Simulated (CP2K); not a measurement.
# AlSiH5O (SMILES [OH][AlH][SiH3]): GFN2-xTB

Aim: the vertical ionisation energy of AlSiH5O at GFN2-xTB, from 2 runs. 

The calculation is run with CP2K 2026.2.

3 further runs of the same task are left out: 1 that didn't finish, 2 set aside as unsound or not needed.

## Step 1: Starting point

The species is AlSiH5O (8 atoms), meant as a singlet with charge 0. SMILES: `[OH][AlH][SiH3]`. Geometry: a GFN2-xTB relaxation, a rough one for these elements and not checked as a minimum. This is one conformer, not always the lowest.

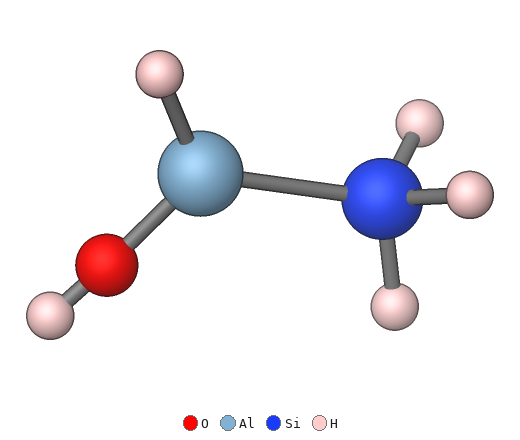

Viewed from a chosen angle; oxygen red, aluminium light blue, silicon blue, hydrogen pink.

## Step 2: Energy and gradient at GFN2-xTB

File run.inp:

```
&GLOBAL
   PROJECT run
   RUN_TYPE ENERGY_FORCE
   PRINT_LEVEL MEDIUM
&END GLOBAL

&FORCE_EVAL
   METHOD QUICKSTEP
   &DFT
      CHARGE 0
      MULTIPLICITY 1
      &QS
         METHOD XTB
         EPS_DEFAULT 1.0E-10
         &XTB
            GFN_TYPE TBLITE
            &TBLITE
               METHOD GFN2
            &END TBLITE
            CHECK_ATOMIC_CHARGES F
         &END XTB
      &END QS
      &POISSON
         PERIODIC NONE
         POISSON_SOLVER ANALYTIC
      &END POISSON
      &SCF
         SCF_GUESS ATOMIC
         EPS_SCF 1.0E-06
         MAX_SCF 150
         ADDED_MOS 4
         &DIAGONALIZATION
            ALGORITHM STANDARD
         &END DIAGONALIZATION
         &MIXING
            METHOD DIRECT_P_MIXING
            ALPHA 0.4
         &END MIXING
         &SMEAR ON
            METHOD FERMI_DIRAC
            ELECTRONIC_TEMPERATURE [K] 300
         &END SMEAR
      &END SCF
      &PRINT
         &MOMENTS
            PERIODIC F
            REFERENCE COM
            MAX_MOMENT 1
         &END MOMENTS
         &MO ON
            ENERGIES T
            OCCUPATION_NUMBERS T
            NDIGITS 6
            &EACH
               QS_SCF 0
            &END EACH
            ADD_LAST NUMERIC
         &END MO
         &HIRSHFELD OFF
         &END HIRSHFELD
      &END PRINT
   &END DFT
   &SUBSYS
      &CELL
         ABC [angstrom] 12.8 12.4 11.5
         PERIODIC NONE
      &END CELL
      &COORD
         O     -1.792600     0.704110    -1.049260
         Al    -0.275500     0.952180    -0.463660
         Si     0.913510    -0.807260     0.691880
         H     -2.666570     0.606250    -1.404480
         H      0.265320     2.386600    -0.727570
         H      1.374760    -0.505760     2.062970
         H      2.126870    -1.332580     0.031500
         H      0.054210    -2.003540     0.858630
      &END COORD
      &TOPOLOGY
         &CENTER_COORDINATES
         &END CENTER_COORDINATES
      &END TOPOLOGY
   &END SUBSYS
   &PRINT
      &FORCES ON
      &END FORCES
   &END PRINT
&END FORCE_EVAL
```

Started as:

```
$ OMP_NUM_THREADS=1 cp2k.psmp -i run.inp -o run.out
```

What it wrote:

```text
CP2K| version string:                                       CP2K version 2026.2
[...]
 GLOBAL| Method name                                                        CP2K
[...]
 GLOBAL| Run type                                                   ENERGY_FORCE
[...]
                             - Atoms:                                          8
[...]
                             - Spherical basis functions:                     27
[...]
 Number of electrons:                                                         18
[...]
  *** SCF run converged in    16 steps ***
[...]
  Fermi energy:                                                -0.24488725710500
[...]
 TB_DIPOLE| Moment [Debye]         -0.99068416      -0.65545109      -0.22203389
 TB_DIPOLE| Derivative [a.u.]       0.00000000       0.00000000       0.00000000
[...]
 ENERGY| Total FORCE_EVAL ( QS ) energy [hartree]             -9.474132584007620
 FORCES| Atomic forces [hartree/bohr]
 FORCES|   Atom     x               y               z               |f|
 FORCES|      1  1.82551112E-04 -1.41218496E-05 -1.22566598E-05   1.83506296E-04
 FORCES|      2 -1.18686886E-04 -9.26415714E-05  1.11694814E-04   1.87469382E-04
 FORCES|      3 -1.29366422E-04  4.93083219E-05 -7.46410990E-05   1.57284060E-04
 FORCES|      4 -1.34839447E-04  1.91144400E-05 -4.02566416E-05   1.42012800E-04
 FORCES|      5  6.88673359E-05  7.23564349E-05 -3.28231358E-05   1.05145242E-04
 FORCES|      6  2.17418730E-05  2.51431850E-05  8.90193853E-05   9.50228381E-05
 FORCES|      7  9.50771585E-05 -2.89300731E-05 -8.11209863E-05   1.28285734E-04
 FORCES|      8  1.46552755E-05 -3.02288878E-05  4.03843231E-05   5.25305274E-05
 FORCES| Sum     4.33680869E-17  3.95733793E-17  8.06781942E-17
 FORCES| Total atomic force                                       9.97788270E-17
[...]
```

It took 0.84 s on 1 thread of Intel Xeon 6975P-C (Granite Rapids), shared host; peak memory 0.19 GiB.

## Step 3: The doublet cation at the same level

File calc.inp:

```
&GLOBAL
 PROJECT_NAME calc
 RUN_TYPE ENERGY_FORCE
 PRINT_LEVEL MEDIUM
&END GLOBAL

&FORCE_EVAL
 METHOD QUICKSTEP
 &DFT
  CHARGE 1
  MULTIPLICITY 2
  UNRESTRICTED_KOHN_SHAM T
  &QS
   METHOD XTB
   EPS_DEFAULT 1.0E-10
   &XTB
    GFN_TYPE TBLITE
    &TBLITE
     METHOD GFN2
    &END TBLITE
    CHECK_ATOMIC_CHARGES F
   &END XTB
  &END QS
  &POISSON
   PERIODIC NONE
   POISSON_SOLVER ANALYTIC
  &END POISSON
  &SCF
   SCF_GUESS ATOMIC
   EPS_SCF 1.0E-06
   MAX_SCF 150
   ADDED_MOS 2
   &DIAGONALIZATION
    ALGORITHM STANDARD
   &END DIAGONALIZATION
   &MIXING
    METHOD DIRECT_P_MIXING
    ALPHA 0.4
   &END MIXING
  &END SCF
  &PRINT
   &MOMENTS
    PERIODIC F
    REFERENCE COM
    MAX_MOMENT 1
   &END MOMENTS
   &MO ON
    ENERGIES T
    OCCUPATION_NUMBERS T
    NDIGITS 6
    &EACH
     QS_SCF 0
    &END EACH
    ADD_LAST NUMERIC
   &END MO
   &HIRSHFELD OFF
   &END HIRSHFELD
  &END PRINT
 &END DFT
 &SUBSYS
  &CELL
   ABC [angstrom] 12.8 12.4 11.5
   PERIODIC NONE
  &END CELL
  &COORD
   O     -1.792600     0.704110    -1.049260
   Al    -0.275500     0.952180    -0.463660
   Si     0.913510    -0.807260     0.691880
   H     -2.666570     0.606250    -1.404480
   H      0.265320     2.386600    -0.727570
   H      1.374760    -0.505760     2.062970
   H      2.126870    -1.332580     0.031500
   H      0.054210    -2.003540     0.858630
  &END COORD
  &TOPOLOGY
   &CENTER_COORDINATES
   &END CENTER_COORDINATES
  &END TOPOLOGY
 &END SUBSYS
 &PRINT
  &FORCES ON
  &END FORCES
 &END PRINT
&END FORCE_EVAL
```

Started as:

```
$ OMP_NUM_THREADS=1 cp2k.psmp -i calc.inp -o calc.out
```

What it wrote:

```text
CP2K| version string:                                       CP2K version 2026.2
[...]
 GLOBAL| Method name                                                        CP2K
[...]
 GLOBAL| Run type                                                   ENERGY_FORCE
[...]
                             - Atoms:                                          8
[...]
                             - Spherical basis functions:                     27
[...]
 Number of electrons:                                                          9
[...]
  *** SCF run converged in    17 steps ***
[...]
  Fermi energy:                                                -0.57012914552580
[...]
 TB_DIPOLE| Moment [Debye]          1.75860610      -1.14663224       1.19363454
 TB_DIPOLE| Derivative [a.u.]       0.00000000       0.00000000       0.00000000
[...]
 ENERGY| Total FORCE_EVAL ( QS ) energy [hartree]             -9.016723394004378
 FORCES| Atomic forces [hartree/bohr]
 FORCES|   Atom     x               y               z               |f|
 FORCES|      1  1.97121552E-02  1.68196701E-03  8.04263747E-03   2.13560786E-02
 FORCES|      2 -2.43174451E-02  1.06665014E-02 -1.44152602E-02   3.02144355E-02
 FORCES|      3  1.50448588E-02 -2.67179983E-02  1.62465979E-02   3.47008811E-02
 FORCES|      4 -3.34905821E-03 -2.64610546E-04 -1.38850301E-03   3.63512726E-03
 FORCES|      5  1.61298325E-03 -3.61935011E-03  1.95672654E-03   4.41929733E-03
 FORCES|      6 -2.72152140E-03  9.66614685E-03  1.80583361E-03   1.02030441E-02
 FORCES|      7  9.54444418E-04  5.43377376E-03 -8.41666076E-03   1.00636494E-02
 FORCES|      8 -6.93641699E-03  3.15356989E-03 -3.83137152E-03   8.52867466E-03
 FORCES| Sum    -1.57859836E-16 -7.45931095E-17  6.15826834E-17
 FORCES| Total atomic force                                       1.85138561E-16
[...]
```

It took 0.84 s on 1 thread of Intel Xeon 6975P-C (Granite Rapids), shared host; peak memory 0.19 GiB.

## Step 4: What came out

At GFN2-xTB:

| quantity | value |
| --- | --- |
| singlet AlSiH5O: total energy | -9.47413 Eh |
| singlet AlSiH5O: dipole moment (from atomic charges alone) | 1.21 D |
| singlet AlSiH5O: HOMO energy | -9.58 eV |
| singlet AlSiH5O: LUMO energy | -5.77 eV |
| singlet AlSiH5O: HOMO–LUMO gap | 3.81 eV |
| singlet AlSiH5O: largest force on an atom | 0.010 eV/Å |
| doublet cation: total energy | -9.01672 Eh |
| doublet cation: HOMO energy (highest over α and β) | -15.70 eV |
| doublet cation: LUMO energy (lowest over α and β) | -15.33 eV |
| doublet cation: largest force on an atom | 1.784 eV/Å |
| vertical ionisation energy (to the doublet cation) | 12.447 eV |

What this shows: Removing an electron at fixed nuclei costs 12.45 eV (1201 kJ/mol). xTB total energies overstate such differences by several eV unless an empirical shift is taken off; none is applied here. The dipole (singlet AlSiH5O) comes from point charges on the atoms alone, without atomic dipoles, so it is partial.
